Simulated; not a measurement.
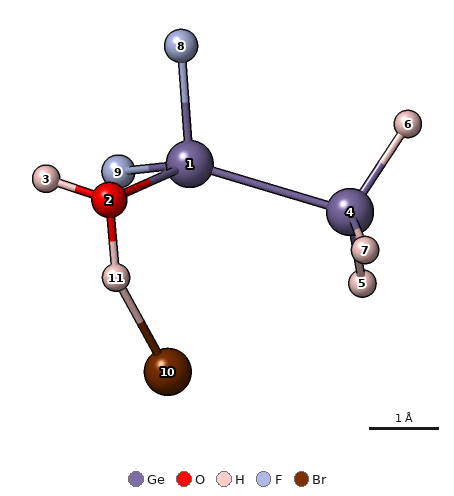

The starting structure (ball-and-stick view, seen at a tilt; atoms are numbered from 1 in the order of the input). Sticks mark near contacts.

Molecular dynamics of Ge2H5BrOF2 (part 1 of 3)

The run: molecular dynamics of Ge2H5BrOF2. Method and program: RKS PBE/def2-SVP.

It belongs to a series of runs on one base structure; here: dynamics from the highest image of the converged band. Figures and captions count atoms from 1; the log counts them from 0 in places.

## The input
```yaml
crystal:
  periodic: [false, false, false]
  atoms:
    - { symbol: Ge, position_ang: [0.148783, -0.123973, -0.01397] }
    - { symbol: O, position_ang: [-0.075936, -0.10707, 1.907798] }
    - { symbol: H, position_ang: [-1.018731, -0.215445, 2.161766] }
    - { symbol: Ge, position_ang: [2.400641, 0.049762, -0.934236] }
    - { symbol: H, position_ang: [2.73022, -1.319313, -1.552165] }
    - { symbol: H, position_ang: [2.348331, 1.182497, -1.994283] }
    - { symbol: H, position_ang: [3.298719, 0.43618, 0.256231] }
    - { symbol: F, position_ang: [-0.72201, 1.38559, -0.260449] }
    - { symbol: F, position_ang: [-1.062682, -1.266175, -0.537904] }
    - { symbol: Br, position_ang: [1.5568, -2.403729, 1.483922] }
    - { symbol: H, position_ang: [0.516365, -1.082923, 2.080589] }
basis:
  gaussian: { orbitals: def2-SVP }
hamiltonian:
  xc: pbe
md:
  timestep: 0.5
  n_steps: 200
  ensemble: nve
  temperature: 100.0
  initial_velocities: maxwell_boltzmann
  seed: 2893
```

Machine: 4 threads of Arm Neoverse V1, 24 GiB of memory available, shared host.

Launched with:
```bash
dft run input.yaml --threads 4 --pin off --max-ram 5120MiB --backend cpu --events-out ev --progress --plain --runs-dir out
```

## The program's output
```
Engine: dft, aarch64-unknown-linux-gnu
Functional definition: PBE
  parameter kappa = 0.804
  parameter beta = 0.06672455060314922
  exchange = pbe_x(kappa = kappa, mu = beta*pi^2/3)
  correlation = pbe_c(beta = beta)
1776 factors; their error is unknown
mean field evaluation 1: about -190576.9313 eV, gradient 7.0e1 eV
mean field evaluation 2: about -190546.8154 eV, gradient 1.5e2 eV
mean field evaluation 4: about -190584.3433 eV, gradient 7.4e0 eV
mean field evaluation 8: about -190584.4514 eV, gradient 2.4e-1 eV
mean field evaluation 16: about -190584.3093 eV, gradient 4.5e-4 eV
mean field -190584.30931139 eV, -7003.8441845088 hartree, gradient 5.0e-5 eV, S^2 0.000000; 0 other end points of the search recorded, 0 dependent functions left out
the calculation of the forces begins
reference -190584.30935045 eV, -7003.8441859444 hartree; 65, 65 occupied and 98, 98 virtual orbitals, 1776 factors
md step     0: t =     0.00 fs  T =   100.0 K  F+E_penalty+E_count = -190584.30931139 eV  E_kin = 0.116334 eV  conserved = -190584.19297739 eV  (29 SCF iters)
these checks for a lower state are left out or cut short: starts, cluster_reference, orbital_swaps, neighbouring_geometries, increment
1776 factors; their error is unknown
mean field -190584.30827193 eV, -7003.8441463097 hartree, gradient 1.8e-5 eV, S^2 0.000000; 0 other end points of the search recorded, 0 dependent functions left out
the calculation of the forces begins
reference -190584.30831099 eV, -7003.8441477448 hartree; 65, 65 occupied and 98, 98 virtual orbitals, 1776 factors
md step     1: t =     0.50 fs  T =    99.1 K  F+E_penalty+E_count = -190584.30827193 eV  E_kin = 0.115300 eV  conserved = -190584.19297204 eV  (29 SCF iters)
[... from here on the SCF iterations and repeated set-up lines of each step are left out, up to the last step ...]
md step     2: t =     1.00 fs  T =    96.5 K  F+E_penalty+E_count = -190584.30523024 eV  E_kin = 0.112279 eV  conserved = -190584.19295118 eV  (29 SCF iters)
md step     3: t =     1.50 fs  T =    92.5 K  F+E_penalty+E_count = -190584.30052577 eV  E_kin = 0.107609 eV  conserved = -190584.19291704 eV  (30 SCF iters)
md step     4: t =     2.00 fs  T =    87.5 K  F+E_penalty+E_count = -190584.29470319 eV  E_kin = 0.101829 eV  conserved = -190584.19287401 eV  (29 SCF iters)
md step     5: t =     2.50 fs  T =    82.2 K  F+E_penalty+E_count = -190584.28843676 eV  E_kin = 0.095607 eV  conserved = -190584.19282942 eV  (30 SCF iters)
md step     6: t =     3.00 fs  T =    77.0 K  F+E_penalty+E_count = -190584.28242339 eV  E_kin = 0.089632 eV  conserved = -190584.19279116 eV  (29 SCF iters)
md step     7: t =     3.50 fs  T =    72.6 K  F+E_penalty+E_count = -190584.27726647 eV  E_kin = 0.084501 eV  conserved = -190584.19276516 eV  (30 SCF iters)
md step     8: t =     4.00 fs  T =    69.3 K  F+E_penalty+E_count = -190584.27337655 eV  E_kin = 0.080621 eV  conserved = -190584.19275544 eV  (29 SCF iters)
md step     9: t =     4.50 fs  T =    67.2 K  F+E_penalty+E_count = -190584.27090743 eV  E_kin = 0.078145 eV  conserved = -190584.19276283 eV  (31 SCF iters)
md step    10: t =     5.00 fs  T =    66.2 K  F+E_penalty+E_count = -190584.26974439 eV  E_kin = 0.076960 eV  conserved = -190584.19278461 eV  (31 SCF iters)
md step    11: t =     5.50 fs  T =    66.0 K  F+E_penalty+E_count = -190584.26954620 eV  E_kin = 0.076731 eV  conserved = -190584.19281535 eV  (31 SCF iters)
md step    12: t =     6.00 fs  T =    66.2 K  F+E_penalty+E_count = -190584.26982923 eV  E_kin = 0.076981 eV  conserved = -190584.19284817 eV  (31 SCF iters)
md step    13: t =     6.50 fs  T =    66.4 K  F+E_penalty+E_count = -190584.27007295 eV  E_kin = 0.077196 eV  conserved = -190584.19287670 eV  (31 SCF iters)
md step    14: t =     7.00 fs  T =    66.1 K  F+E_penalty+E_count = -190584.26982130 eV  E_kin = 0.076926 eV  conserved = -190584.19289536 eV  (31 SCF iters)
md step    15: t =     7.50 fs  T =    65.2 K  F+E_penalty+E_count = -190584.26876440 eV  E_kin = 0.075862 eV  conserved = -190584.19290241 eV  (31 SCF iters)
md step    16: t =     8.00 fs  T =    63.5 K  F+E_penalty+E_count = -190584.26677990 eV  E_kin = 0.073883 eV  conserved = -190584.19289702 eV  (31 SCF iters)
md step    17: t =     8.50 fs  T =    61.1 K  F+E_penalty+E_count = -190584.26394185 eV  E_kin = 0.071061 eV  conserved = -190584.19288121 eV  (31 SCF iters)
md step    18: t =     9.00 fs  T =    58.1 K  F+E_penalty+E_count = -190584.26049295 eV  E_kin = 0.067635 eV  conserved = -190584.19285765 eV  (31 SCF iters)
md step    19: t =     9.50 fs  T =    55.0 K  F+E_penalty+E_count = -190584.25679673 eV  E_kin = 0.063966 eV  conserved = -190584.19283072 eV  (29 SCF iters)
md step    20: t =    10.00 fs  T =    52.0 K  F+E_penalty+E_count = -190584.25327426 eV  E_kin = 0.060470 eV  conserved = -190584.19280447 eV  (31 SCF iters)
md step    21: t =    10.50 fs  T =    49.5 K  F+E_penalty+E_count = -190584.25034031 eV  E_kin = 0.057558 eV  conserved = -190584.19278219 eV  (30 SCF iters)
md step    22: t =    11.00 fs  T =    47.8 K  F+E_penalty+E_count = -190584.24834683 eV  E_kin = 0.055579 eV  conserved = -190584.19276744 eV  (30 SCF iters)
md step    23: t =    11.50 fs  T =    47.1 K  F+E_penalty+E_count = -190584.24753366 eV  E_kin = 0.054773 eV  conserved = -190584.19276089 eV  (30 SCF iters)
md step    24: t =    12.00 fs  T =    47.5 K  F+E_penalty+E_count = -190584.24800116 eV  E_kin = 0.055237 eV  conserved = -190584.19276408 eV  (30 SCF iters)
md step    25: t =    12.50 fs  T =    48.9 K  F+E_penalty+E_count = -190584.24969327 eV  E_kin = 0.056916 eV  conserved = -190584.19277679 eV  (30 SCF iters)
md step    26: t =    13.00 fs  T =    51.2 K  F+E_penalty+E_count = -190584.25240128 eV  E_kin = 0.059603 eV  conserved = -190584.19279784 eV  (30 SCF iters)
md step    27: t =    13.50 fs  T =    54.1 K  F+E_penalty+E_count = -190584.25578367 eV  E_kin = 0.062959 eV  conserved = -190584.19282477 eV  (30 SCF iters)
md step    28: t =    14.00 fs  T =    57.2 K  F+E_penalty+E_count = -190584.25940341 eV  E_kin = 0.066549 eV  conserved = -190584.19285489 eV  (30 SCF iters)
md step    29: t =    14.50 fs  T =    60.1 K  F+E_penalty+E_count = -190584.26277701 eV  E_kin = 0.069893 eV  conserved = -190584.19288427 eV  (30 SCF iters)
md step    30: t =    15.00 fs  T =    62.3 K  F+E_penalty+E_count = -190584.26543578 eV  E_kin = 0.072527 eV  conserved = -190584.19290881 eV  (30 SCF iters)
md step    31: t =    15.50 fs  T =    63.7 K  F+E_penalty+E_count = -190584.26699061 eV  E_kin = 0.074066 eV  conserved = -190584.19292459 eV  (30 SCF iters)
md step    32: t =    16.00 fs  T =    63.8 K  F+E_penalty+E_count = -190584.26719319 eV  E_kin = 0.074265 eV  conserved = -190584.19292842 eV  (30 SCF iters)
md step    33: t =    16.50 fs  T =    62.8 K  F+E_penalty+E_count = -190584.26598446 eV  E_kin = 0.073065 eV  conserved = -190584.19291904 eV  (30 SCF iters)
md step    34: t =    17.00 fs  T =    60.7 K  F+E_penalty+E_count = -190584.26351754 eV  E_kin = 0.070621 eV  conserved = -190584.19289673 eV  (30 SCF iters)
md step    35: t =    17.50 fs  T =    57.8 K  F+E_penalty+E_count = -190584.26014966 eV  E_kin = 0.067285 eV  conserved = -190584.19286426 eV  (30 SCF iters)
md step    36: t =    18.00 fs  T =    54.6 K  F+E_penalty+E_count = -190584.25639661 eV  E_kin = 0.063570 eV  conserved = -190584.19282670 eV  (30 SCF iters)
md step    37: t =    18.50 fs  T =    51.6 K  F+E_penalty+E_count = -190584.25285279 eV  E_kin = 0.060063 eV  conserved = -190584.19279013 eV  (30 SCF iters)
md step    38: t =    19.00 fs  T =    49.3 K  F+E_penalty+E_count = -190584.25009155 eV  E_kin = 0.057329 eV  conserved = -190584.19276220 eV  (30 SCF iters)
md step    39: t =    19.50 fs  T =    48.0 K  F+E_penalty+E_count = -190584.24855727 eV  E_kin = 0.055810 eV  conserved = -190584.19274727 eV  (29 SCF iters)
md step    40: t =    20.00 fs  T =    47.9 K  F+E_penalty+E_count = -190584.24848376 eV  E_kin = 0.055735 eV  conserved = -190584.19274877 eV  (30 SCF iters)
md step    41: t =    20.50 fs  T =    49.1 K  F+E_penalty+E_count = -190584.24984694 eV  E_kin = 0.057080 eV  conserved = -190584.19276704 eV  (30 SCF iters)
md step    42: t =    21.00 fs  T =    51.2 K  F+E_penalty+E_count = -190584.25236706 eV  E_kin = 0.059570 eV  conserved = -190584.19279665 eV  (30 SCF iters)
md step    43: t =    21.50 fs  T =    53.9 K  F+E_penalty+E_count = -190584.25556941 eV  E_kin = 0.062736 eV  conserved = -190584.19283359 eV  (30 SCF iters)
md step    44: t =    22.00 fs  T =    56.7 K  F+E_penalty+E_count = -190584.25886883 eV  E_kin = 0.065998 eV  conserved = -190584.19287050 eV  (30 SCF iters)
md step    45: t =    22.50 fs  T =    59.1 K  F+E_penalty+E_count = -190584.26167973 eV  E_kin = 0.068778 eV  conserved = -190584.19290171 eV  (30 SCF iters)
md step    46: t =    23.00 fs  T =    60.7 K  F+E_penalty+E_count = -190584.26351184 eV  E_kin = 0.070590 eV  conserved = -190584.19292137 eV  (30 SCF iters)
md step    47: t =    23.50 fs  T =    61.1 K  F+E_penalty+E_count = -190584.26404695 eV  E_kin = 0.071119 eV  conserved = -190584.19292762 eV  (30 SCF iters)
md step    48: t =    24.00 fs  T =    60.4 K  F+E_penalty+E_count = -190584.26317450 eV  E_kin = 0.070254 eV  conserved = -190584.19292098 eV  (30 SCF iters)
md step    49: t =    24.50 fs  T =    58.5 K  F+E_penalty+E_count = -190584.26099120 eV  E_kin = 0.068088 eV  conserved = -190584.19290359 eV  (30 SCF iters)
md step    50: t =    25.00 fs  T =    55.8 K  F+E_penalty+E_count = -190584.25776948 eV  E_kin = 0.064891 eV  conserved = -190584.19287834 eV  (30 SCF iters)
md step    51: t =    25.50 fs  T =    52.5 K  F+E_penalty+E_count = -190584.25390633 eV  E_kin = 0.061057 eV  conserved = -190584.19284975 eV  (30 SCF iters)
md step    52: t =    26.00 fs  T =    49.0 K  F+E_penalty+E_count = -190584.24985823 eV  E_kin = 0.057037 eV  conserved = -190584.19282145 eV  (30 SCF iters)
md step    53: t =    26.50 fs  T =    45.8 K  F+E_penalty+E_count = -190584.24607872 eV  E_kin = 0.053282 eV  conserved = -190584.19279695 eV  (30 SCF iters)
md step    54: t =    27.00 fs  T =    43.1 K  F+E_penalty+E_count = -190584.24296158 eV  E_kin = 0.050183 eV  conserved = -190584.19277903 eV  (30 SCF iters)
md step    55: t =    27.50 fs  T =    41.3 K  F+E_penalty+E_count = -190584.24079569 eV  E_kin = 0.048027 eV  conserved = -190584.19276908 eV  (30 SCF iters)
md step    56: t =    28.00 fs  T =    40.4 K  F+E_penalty+E_count = -190584.23973747 eV  E_kin = 0.046969 eV  conserved = -190584.19276879 eV  (30 SCF iters)
md step    57: t =    28.50 fs  T =    40.4 K  F+E_penalty+E_count = -190584.23979491 eV  E_kin = 0.047017 eV  conserved = -190584.19277751 eV  (30 SCF iters)
md step    58: t =    29.00 fs  T =    41.3 K  F+E_penalty+E_count = -190584.24083258 eV  E_kin = 0.048039 eV  conserved = -190584.19279402 eV  (31 SCF iters)
md step    59: t =    29.50 fs  T =    42.8 K  F+E_penalty+E_count = -190584.24259031 eV  E_kin = 0.049774 eV  conserved = -190584.19281609 eV  (30 SCF iters)
md step    60: t =    30.00 fs  T =    44.6 K  F+E_penalty+E_count = -190584.24471776 eV  E_kin = 0.051877 eV  conserved = -190584.19284123 eV  (31 SCF iters)
md step    61: t =    30.50 fs  T =    46.4 K  F+E_penalty+E_count = -190584.24682010 eV  E_kin = 0.053954 eV  conserved = -190584.19286632 eV  (31 SCF iters)
md step    62: t =    31.00 fs  T =    47.8 K  F+E_penalty+E_count = -190584.24851168 eV  E_kin = 0.055625 eV  conserved = -190584.19288678 eV  (31 SCF iters)
md step    63: t =    31.50 fs  T =    48.6 K  F+E_penalty+E_count = -190584.24947714 eV  E_kin = 0.056577 eV  conserved = -190584.19290029 eV  (31 SCF iters)
md step    64: t =    32.00 fs  T =    48.7 K  F+E_penalty+E_count = -190584.24952042 eV  E_kin = 0.056618 eV  conserved = -190584.19290290 eV  (31 SCF iters)
md step    65: t =    32.50 fs  T =    47.9 K  F+E_penalty+E_count = -190584.24860970 eV  E_kin = 0.055715 eV  conserved = -190584.19289443 eV  (30 SCF iters)
md step    66: t =    33.00 fs  T =    46.4 K  F+E_penalty+E_count = -190584.24689149 eV  E_kin = 0.054016 eV  conserved = -190584.19287516 eV  (31 SCF iters)
md step    67: t =    33.50 fs  T =    44.6 K  F+E_penalty+E_count = -190584.24468083 eV  E_kin = 0.051833 eV  conserved = -190584.19284781 eV  (31 SCF iters)
md step    68: t =    34.00 fs  T =    42.6 K  F+E_penalty+E_count = -190584.24241722 eV  E_kin = 0.049600 eV  conserved = -190584.19281689 eV  (31 SCF iters)
md step    69: t =    34.50 fs  T =    41.1 K  F+E_penalty+E_count = -190584.24059290 eV  E_kin = 0.047805 eV  conserved = -190584.19278821 eV  (25 SCF iters)
md step    70: t =    35.00 fs  T =    40.3 K  F+E_penalty+E_count = -190584.23966304 eV  E_kin = 0.046896 eV  conserved = -190584.19276739 eV  (25 SCF iters)
md step    71: t =    35.50 fs  T =    40.6 K  F+E_penalty+E_count = -190584.23995653 eV  E_kin = 0.047198 eV  conserved = -190584.19275895 eV  (25 SCF iters)
md step    72: t =    36.00 fs  T =    42.0 K  F+E_penalty+E_count = -190584.24160571 eV  E_kin = 0.048841 eV  conserved = -190584.19276510 eV  (31 SCF iters)
md step    73: t =    36.50 fs  T =    44.5 K  F+E_penalty+E_count = -190584.24451241 eV  E_kin = 0.051727 eV  conserved = -190584.19278512 eV  (31 SCF iters)
md step    74: t =    37.00 fs  T =    47.7 K  F+E_penalty+E_count = -190584.24835935 eV  E_kin = 0.055544 eV  conserved = -190584.19281544 eV  (31 SCF iters)
md step    75: t =    37.50 fs  T =    51.4 K  F+E_penalty+E_count = -190584.25266502 eV  E_kin = 0.059815 eV  conserved = -190584.19285041 eV  (31 SCF iters)
md step    76: t =    38.00 fs  T =    55.0 K  F+E_penalty+E_count = -190584.25687025 eV  E_kin = 0.063986 eV  conserved = -190584.19288414 eV  (31 SCF iters)
md step    77: t =    38.50 fs  T =    58.0 K  F+E_penalty+E_count = -190584.26043492 eV  E_kin = 0.067524 eV  conserved = -190584.19291088 eV  (31 SCF iters)
md step    78: t =    39.00 fs  T =    60.2 K  F+E_penalty+E_count = -190584.26292757 eV  E_kin = 0.070001 eV  conserved = -190584.19292696 eV  (31 SCF iters)
md step    79: t =    39.50 fs  T =    61.2 K  F+E_penalty+E_count = -190584.26408746 eV  E_kin = 0.071158 eV  conserved = -190584.19292990 eV  (29 SCF iters)
md step    80: t =    40.00 fs  T =    61.0 K  F+E_penalty+E_count = -190584.26385549 eV  E_kin = 0.070935 eV  conserved = -190584.19292003 eV  (31 SCF iters)
md step    81: t =    40.50 fs  T =    59.7 K  F+E_penalty+E_count = -190584.26236896 eV  E_kin = 0.069468 eV  conserved = -190584.19290050 eV  (31 SCF iters)
md step    82: t =    41.00 fs  T =    57.6 K  F+E_penalty+E_count = -190584.25992498 eV  E_kin = 0.067050 eV  conserved = -190584.19287448 eV  (31 SCF iters)
md step    83: t =    41.50 fs  T =    55.1 K  F+E_penalty+E_count = -190584.25692796 eV  E_kin = 0.064082 eV  conserved = -190584.19284588 eV  (31 SCF iters)
md step    84: t =    42.00 fs  T =    52.4 K  F+E_penalty+E_count = -190584.25382688 eV  E_kin = 0.061008 eV  conserved = -190584.19281869 eV  (31 SCF iters)
md step    85: t =    42.50 fs  T =    50.1 K  F+E_penalty+E_count = -190584.25105278 eV  E_kin = 0.058257 eV  conserved = -190584.19279600 eV  (31 SCF iters)
md step    86: t =    43.00 fs  T =    48.3 K  F+E_penalty+E_count = -190584.24896555 eV  E_kin = 0.056185 eV  conserved = -190584.19278060 eV  (31 SCF iters)
md step    87: t =    43.50 fs  T =    47.3 K  F+E_penalty+E_count = -190584.24781183 eV  E_kin = 0.055038 eV  conserved = -190584.19277386 eV  (25 SCF iters)
md step    88: t =    44.00 fs  T =    47.2 K  F+E_penalty+E_count = -190584.24770011 eV  E_kin = 0.054924 eV  conserved = -190584.19277635 eV  (25 SCF iters)
md step    89: t =    44.50 fs  T =    48.0 K  F+E_penalty+E_count = -190584.24859163 eV  E_kin = 0.055804 eV  conserved = -190584.19278758 eV  (25 SCF iters)
md step    90: t =    45.00 fs  T =    49.4 K  F+E_penalty+E_count = -190584.25030851 eV  E_kin = 0.057502 eV  conserved = -190584.19280613 eV  (25 SCF iters)
md step    91: t =    45.50 fs  T =    51.3 K  F+E_penalty+E_count = -190584.25255723 eV  E_kin = 0.059728 eV  conserved = -190584.19282941 eV  (31 SCF iters)
md step    92: t =    46.00 fs  T =    53.4 K  F+E_penalty+E_count = -190584.25496738 eV  E_kin = 0.062113 eV  conserved = -190584.19285481 eV  (31 SCF iters)
md step    93: t =    46.50 fs  T =    55.2 K  F+E_penalty+E_count = -190584.25713944 eV  E_kin = 0.064261 eV  conserved = -190584.19287880 eV  (31 SCF iters)
md step    94: t =    47.00 fs  T =    56.6 K  F+E_penalty+E_count = -190584.25870052 eV  E_kin = 0.065803 eV  conserved = -190584.19289764 eV  (30 SCF iters)
md step    95: t =    47.50 fs  T =    57.1 K  F+E_penalty+E_count = -190584.25936104 eV  E_kin = 0.066453 eV  conserved = -190584.19290826 eV  (31 SCF iters)
md step    96: t =    48.00 fs  T =    56.8 K  F+E_penalty+E_count = -190584.25896369 eV  E_kin = 0.066055 eV  conserved = -190584.19290823 eV  (31 SCF iters)
md step    97: t =    48.50 fs  T =    55.5 K  F+E_penalty+E_count = -190584.25751776 eV  E_kin = 0.064622 eV  conserved = -190584.19289588 eV  (31 SCF iters)
md step    98: t =    49.00 fs  T =    53.6 K  F+E_penalty+E_count = -190584.25521449 eV  E_kin = 0.062340 eV  conserved = -190584.19287432 eV  (31 SCF iters)
md step    99: t =    49.50 fs  T =    51.2 K  F+E_penalty+E_count = -190584.25240470 eV  E_kin = 0.059559 eV  conserved = -190584.19284582 eV  (29 SCF iters)
md step   100: t =    50.00 fs  T =    48.8 K  F+E_penalty+E_count = -190584.24955520 eV  E_kin = 0.056741 eV  conserved = -190584.19281441 eV  (31 SCF iters)
md step   101: t =    50.50 fs  T =    46.8 K  F+E_penalty+E_count = -190584.24717659 eV  E_kin = 0.054392 eV  conserved = -190584.19278505 eV  (31 SCF iters)
md step   102: t =    51.00 fs  T =    45.5 K  F+E_penalty+E_count = -190584.24573721 eV  E_kin = 0.052974 eV  conserved = -190584.19276325 eV  (31 SCF iters)
md step   103: t =    51.50 fs  T =    45.4 K  F+E_penalty+E_count = -190584.24557774 eV  E_kin = 0.052824 eV  conserved = -190584.19275373 eV  (31 SCF iters)
md step   104: t =    52.00 fs  T =    46.5 K  F+E_penalty+E_count = -190584.24684455 eV  E_kin = 0.054086 eV  conserved = -190584.19275888 eV  (31 SCF iters)
md step   105: t =    52.50 fs  T =    48.7 K  F+E_penalty+E_count = -190584.24945763 eV  E_kin = 0.056680 eV  conserved = -190584.19277752 eV  (31 SCF iters)
```

Timing: the PBE/def2-SVP dynamics run behind this (11 atoms in its input) took 8.3 min on 4 threads of Arm Neoverse V1. The machine was shared, and the program was a development build.
